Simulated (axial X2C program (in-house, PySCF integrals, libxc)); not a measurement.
# Relativistic diatomic calculation for AtAs⁻

AtAs⁻, single determinant with Ω = 3/2. Level asked for: B3LYP, two-component X2C with atomic mean-field Coulomb and Gaunt terms, At dyall-acv3z, As dyall-acv3z (cores contracted) (axial X2C program (in-house, PySCF integrals, libxc)).

Input file:
```
{"zs": [85, 33], "q": -1, "bas": ["dyall-acv3z", "dyall-acv3z"], "levels": ["PBE0", "HF", "B3LYP"], "cc": true, "r0": 2.68, "thr": -1.0, "nmax": 90, "npts": 10, "nst": 2, "ntry": 6}
```

The line is the task of a batch: nuclear charges, charge, bases, the levels to run, a first guess of the distance and further settings. This report covers B3LYP with spin-orbit coupling. The log is that of the reference distance 2.729 Å.

The run was one of a batch that the task file lists, launched with:
```bash
python <driver script> task.json out
```

Log:
```
two-component X2C + atomic mean field  B3LYP
basis functions 283  fitting functions 1572  grid points 5804
iter        total energy     max residual
   1     -25145.474528585     1.24e-01
   2     -25145.476610958     2.67e-03
   3     -25145.476536692     1.80e-03
   4     -25145.476687103     5.58e-04
   5     -25145.476692868     4.12e-04
   6     -25145.476698329     5.77e-05
   7     -25145.476698506     1.51e-05
   8     -25145.476698573     1.07e-05
   9     -25145.476698607     6.15e-06
  10     -25145.476698621     1.74e-06
  11     -25145.476698622     5.00e-07
converged
one-electron -35461.25898091  Coulomb 10301.90583908  exact exchange -99.50140741  xc functional -406.76085794  nuclear repulsion 543.91428239  atomic mean-field constant -23.77557382
```

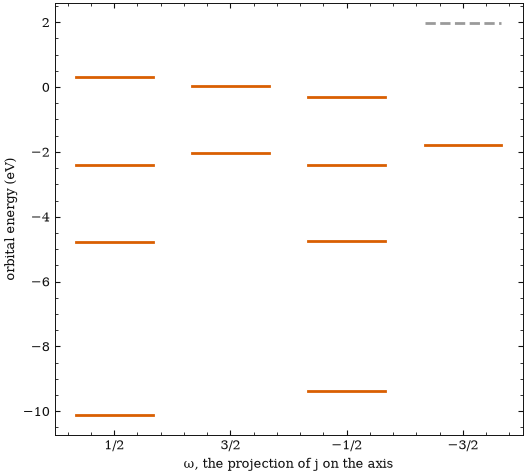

Figure 1. Orbital energies near the frontier at 2.73 Å, filled (solid) and empty (dashed). The highest filled spinor (1/2; 84 % As p, 8 % At d) lies at 0.31 eV, the lowest empty one (−3/2; 78 % As p, 11 % At d) at 1.98 eV. A filled level above zero is held only by the finite basis .

Outcome:

- outcome: not converged in a step after the SCF shown
- hardware: 1 thread of AMD EPYC (Zen 3), 128 GiB of memory available, shared host
- wall time: 10 s

Diagnosis:

The SCF whose log is shown converged, but a later step did not. The run therefore gave no full result.
